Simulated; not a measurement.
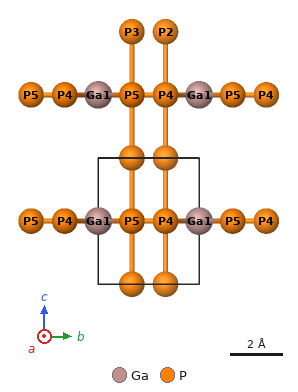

Starting structure of solid GaP₄ (a generated structure, set up in P6/mmm). A ball-and-stick model of the cell of the calculation, repeated 1 × 1 × 2 with one cell outlined, seen along the a axis.

Theory: DFT PBE, scalar-relativistic, plane waves, PAW; settings changed.

Input
```yaml
crystal:
  lattice:
    - [4.5280000596, 0.0, 0.0]
    - [-2.2640000298, 3.92136308, 0.0]
    - [0.0, 0.0, 4.9107298612]
  atoms:
    - { symbol: Ga, position: [0.0, 0.0, 0.5] }
    - { symbol: P, position: [0.3333333333, 0.6666666667, 0.0] }
    - { symbol: P, position: [0.6666666667, 0.3333333333, 0.0] }
    - { symbol: P, position: [0.3333333333, 0.6666666667, 0.5] }
    - { symbol: P, position: [0.6666666667, 0.3333333333, 0.5] }
basis:
  ecutwfc: 420
kpoints:
  mp_grid: { grid: [12, 12, 8] }
hamiltonian:
  xc: pbe
scf:
  occupations: { method: gaussian, width: 0.1 }
  algorithm: density_mixing
  n_extra_bands: 4
  initial_density: { chi_scale: 0.0 }
output:
  forces: true
  eigenvalues: true
  stress: true
relax:
  adjacent_minimum: "off"
  f_tol: 0.01
  max_steps: 80
  cell: { stress_tol: 0.05 }
```

Command:
```bash
dft run input.yaml --threads 1 --pin off --max-ram 2560MiB --backend cpu --events-out ev --progress --plain --runs-dir out
```

Question: Where does the relaxation end?

Answer: After 3 accepted moves (4 points after the start) the energy has fallen by 5.6 meV per atom. All forces vanish by symmetry, so only the cell relaxes. The pressure goes from −0.40 to 0.00 GPa. At 1 point the geometry stayed and the basis and grid were re-selected for the new cell (energy shift of less than 0.05 meV per atom at most each time). No atom moves by more than 0.005 Å relative to the cell. Cell: a = b 4.528 → 4.555 Å (+0.6 %), c 4.911 → 4.816 Å (−1.9 %). Volume −0.8 %. Some distances before and after: P2–P4 2.455 → 2.408 Å, Ga1–P4 2.614 → 2.630 Å. The space group stays P6/mmm (No. 191). Cost: 2 min on 1 thread of Intel(R) Xeon(R) Processor @ 2.50GHz (Skylake/Cascade Lake) (shared host), peak memory 0.46 GiB.

Final geometry:

```
CELL_PARAMETERS angstrom
4.55498 0.00000 0.00000
-2.27749 3.94473 0.00000
0.00000 0.00000 4.81633
ATOMIC_POSITIONS crystal
Ga 0.00000 0.00000 0.50000
P 0.33333 0.66667 0.00000
P 0.66667 0.33333 0.00000
P 0.33333 0.66667 0.50000
P 0.66667 0.33333 0.50000
```

After the run, drawn alike:

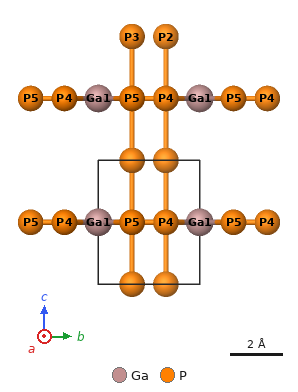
